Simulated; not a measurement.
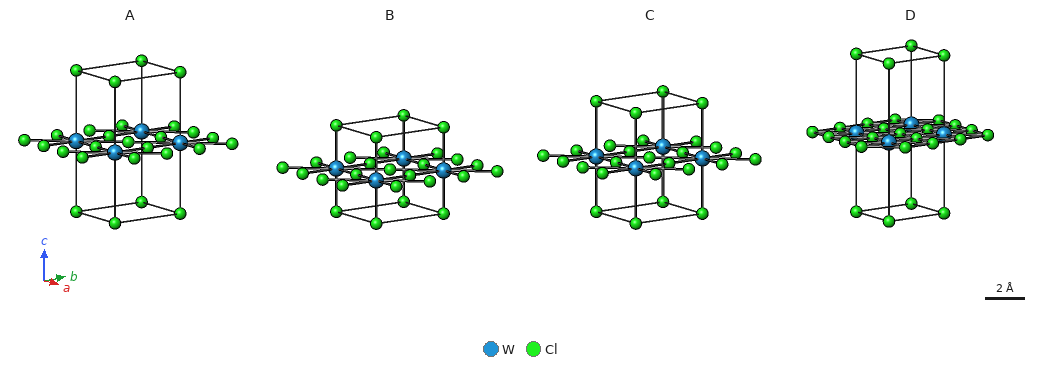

4 geometries from one relaxation of solid WCl4 (a generated structure, set up in P6/mmm) (coarse preliminary run), in shuffled order. The picture is a ball-and-stick view of the cell of the calculation, seen slightly off an axis.

Theory: DFT PBE, scalar-relativistic, plane waves, PAW. (plane-wave cutoff 420 eV; k-point mesh 6 × 6 × 2; occupations gaussian; smearing width 0.1 eV; collinear spin; cell and atoms relaxed; force threshold 0.04 eV/Å; at most 70 steps)

Question: Order the frames from highest to lowest energy.

Answer: D, A, C, B. They are steps 0, 4, 8, 17, at +1997 meV per atom, +668 meV per atom, +273 meV per atom relative to the last. The energy falls by 1997 meV per atom in 14 accepted moves (17 points after the start). All forces vanish by symmetry, so only the cell relaxes. The pressure goes from 25.90 to 0.04 GPa. The line search rejected the trial step at point 12 of the run. The SCF was repeated twice at an unchanged geometry on a basis and grid sized afresh for the cell, which shifted the energy by 9.0 meV per atom at most. The atoms keep their places relative to the cell (all moves are under 0.005 Å). The volume changes by −18.1 %, with a = b 4.574 → 5.596 Å (+22.3 %), c 8.207 → 4.490 Å (−45.3 %). Among the contacts that change: Cl–W 4.103 → 2.245 Å, Cl–Cl 2.287 → 2.798 Å, Cl–W 2.287 → 2.798 Å. New bonds form: Cl–W (4.10 → 2.25 Å). The space group stays P6/mmm (No. 191). The run may lie on a higher electronic state than the lowest, so the end point isn't shown to be the ground-state structure. Cost: 2.6 min on 1 thread of Intel(R) Xeon(R) 6975P-C (Granite Rapids), on a shared host, peak memory 0.61 GiB.

Limits of the set-up: the k-point mesh is coarse for a cell with partly filled bands.
